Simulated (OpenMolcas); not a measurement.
# CrCl3 (SMILES [Cl][Cr]([Cl])[Cl]): a chain of runs

Aim: a series of 11 runs (ROHF/ANO-R0, CASSCF(3,5)/ANO-R1, CASPT2[IPEA 0](3,5)/ANO-R1, PC-NEVPT2(3,5)/ANO-R1, MC-PDFT[ftrevPBE](3,5)/ANO-R1, SC-NEVPT2(3,5)/ANO-R1, CASPT2[IPEA 0.15](3,5)/ANO-R1) of Cl3Cr. 

The calculation is run with OpenMolcas 26.06.

1 further run of the same task is left out (it didn't finish).

### Step 1. The system as given

CrCl3 has 4 atoms, charge 0, and is taken as a quartet. SMILES: `[Cl][Cr]([Cl])[Cl]`. The shape comes from GFN2-xTB, which is rough for such elements, and wasn't checked as a minimum.

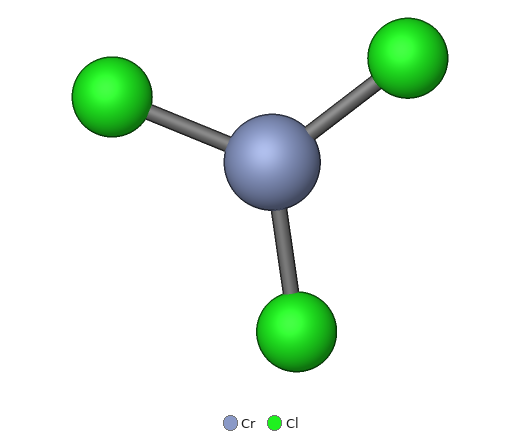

The structure, seen from a chosen angle (chromium light blue, chlorine green).

### Step 2. The energy at ROHF/ANO-R0 (sfX2C) (run 1)

File step1.inp:

```
&GATEWAY
  XBAS
  Cr.ANO-R0
  Cl.ANO-R0
  End of Basis
  ZMAT
  Cr1
  Cl2 1 2.066021
  Cl3 1 2.065342 2 120.06002
  Cl4 1 2.065689 3 119.9711 2 179.88237
  End of ZMAT
  Finite
  RX2C

&SEWARD

&SCF
  UHF
  Spin=4
  PrOrbitals=1

&RASSCF
  FileOrb=$Project.UnaOrb
  Spin=4
  Nactel=3 0 0
  Inactive=36
  Ras2=3
  OutOrbitals=Canonical
  OrbListing=NoCore
```

Started as:

```sh
$ export MOLCAS_MEM=1860
$ pymolcas step1.inp > step1.log
```

Output (excerpt; [...] marks lines left out):

```text
--- Start Module: gateway ---
[...]
--- Stop Module: gateway /rc=_RC_ALL_IS_WELL_ ---
[...]
      Basis functions           42
[...]
--- Start Module: scf ---
[...]
       Convergence after  22 Iterations
[...]
::    Total SCF energy                              -2432.2416000038
[...]
      Total spin, S                                     1.6683287051
[...]
--- Stop Module: scf /rc=_RC_ALL_IS_WELL_ ---
[...]
--- Start Module: rasscf ---
[...]
      Number of active orbitals                  3
[...]
      Spin quantum number                      1.5
[...]
      Active orbitals                            3
[...]
      Number of CSFs                             1
[...]
      Number of root(s) required                 1
[...]
      Convergence after 13 iterations
[...]
      printout of CI-coefficients larger than  0.05 for root  1
      energy=   -2432.211713
      conf/sym  111     Coeff  Weight
             1  uuu   1.00000 1.00000
      Natural orbitals and occupation numbers for root  1
      sym 1:   1.000000   1.000000   1.000000
      ************************************************************************************************************************
      *                                                    Final results                                                     *
[...]
::    RASSCF root number  1 Total energy:  -2432.21171316
[...]
      Total electronic charge=   75.000000
      Total            charge=   -0.000000
[...]
      Dipole Moment (debye):
      Origin of the operator (angstrom)=   -0.0004    0.0008   -0.0001
                   X=  3.1645E-03               Y= -8.0127E-03               Z= -1.3462E-03           Total=  8.7195E-03
      Quadrupole Moment (debye*angstrom):
[...]
--- Stop Module: rasscf /rc=_RC_ALL_IS_WELL_ ---
[...]
```

It took 4.5 s on 1 thread of AMD EPYC 9R45 (Zen 5), shared host; peak memory 0.39 GiB.

### Step 3. The excited states at CASSCF(3,5)/ANO-R1 (sfX2C, RICD fitting, 10 states averaged) (run 2)

File step2.input:

```
* Cl3Cr CASSCF
&GATEWAY
XBAS
Cr.ANO-R0
Cl.ANO-R0
End of Basis
ZMAT
Cr1
Cl2 1 2.066021
Cl3 1 2.065342 2 120.06002
Cl4 1 2.065689 3 119.9711 2 179.88237
End of ZMAT
Finite
RX2C
&SEWARD
&RASSCF
FileOrb
$CurrDir/step1.RasOrb
Spin
4
Nactel
3 0 0
Inactive
36
Ras2
5
CIRoot
10 10 1
OrbListing
Nothing
>>> COPY $Project.RunFile RUNFIL1
>>> COPY $Project.RasOrb INPORB
&GATEWAY
XBAS
Cr.ANO-R1
Cl.ANO-R1
End of Basis
ZMAT
Cr1
Cl2 1 2.066021
Cl3 1 2.065342 2 120.06002
Cl4 1 2.065689 3 119.9711 2 179.88237
End of ZMAT
RICD
Finite
RX2C
&SEWARD
>>> COPY $Project.RunFile RUNFIL2
&EXPBAS
&RASSCF
FileOrb
$Project.ExpOrb
Spin
4
Nactel
3 0 0
Inactive
36
Ras2
5
CIRoot
10 10 1
OrbListing
NoCore
```

Started as:

```sh
$ export MOLCAS_MEM=1860
$ pymolcas step2.input > step2.log
```

Output (excerpt; [...] marks lines left out):

```text
--- Start Module: gateway ---
[...]
--- Stop Module: gateway /rc=_RC_ALL_IS_WELL_ ---
[...]
      Basis functions           42
[...]
      Number of active orbitals                  5
[...]
      Spin quantum number                      1.5
[...]
      Active orbitals                            5
[...]
      Number of CSFs                            10
[...]
      Number of root(s) required                10
[...]
      Convergence after 13 iterations
[...]
      printout of CI-coefficients larger than  0.05 for root  1
      energy=   -2432.200060
      conf/sym  11111     Coeff  Weight
             1  uuu00   0.98816 0.97646
             6  u00uu   0.11148 0.01243
            10  00uuu  -0.10489 0.01100
[...]
      Natural orbitals and occupation numbers for root  1
      sym 1:   1.000000   0.976475   0.976475   0.023525   0.023525
      Natural orbitals and occupation numbers for root  2
      sym 1:   1.000000   0.504486   0.495514   0.495514   0.504486
      Natural orbitals and occupation numbers for root  3
      sym 1:   1.000000   0.497462   0.502538   0.502538   0.497462
[...]
::    RASSCF root number  1 Total energy:  -2432.20005975
::    RASSCF root number  2 Total energy:  -2432.16460584
[...]
      Basis functions           90
[...]
--- Start Module: expbas ---
[...]
--- Stop Module: expbas /rc=_RC_ALL_IS_WELL_ ---
[...]
      Convergence after 12 iterations
[...]
      Natural orbitals and occupation numbers for root  7
      sym 1:   1.000000   0.553785   0.446215   0.553785   0.446215
      Natural orbitals and occupation numbers for root  8
      sym 1:   1.000000   0.094369   0.094369   0.905631   0.905631
      Natural orbitals and occupation numbers for root  9
      sym 1:   0.055335   0.944665   0.055335   0.944665   1.000000
      Natural orbitals and occupation numbers for root 10
      sym 1:   0.055271   0.055271   0.944729   0.944729   1.000000
      ************************************************************************************************************************
      *                                                    Final results                                                     *
[...]
::    RASSCF root number  7 Total energy:  -2432.51590999
::    RASSCF root number  8 Total energy:  -2432.45596899
::    RASSCF root number  9 Total energy:  -2432.41328248
::    RASSCF root number 10 Total energy:  -2432.41323479
[...]
      Total electronic charge=   75.000000
      Total            charge=   -0.000000
[...]
```

It took 15 s on 1 thread of AMD EPYC 9R45 (Zen 5), shared host; peak memory 0.39 GiB.

The roots found:

```
excited state  energy (eV)
            1        0.321
            2        0.339
            3        0.635
            4        0.637
            5        0.704
            6        0.704
            7        2.335
            8        3.496
            9        3.498
```

Runs 3 to 10 aren't shown in full; the table further down has their settings and results.

(Part 1 of 2 ends here.)
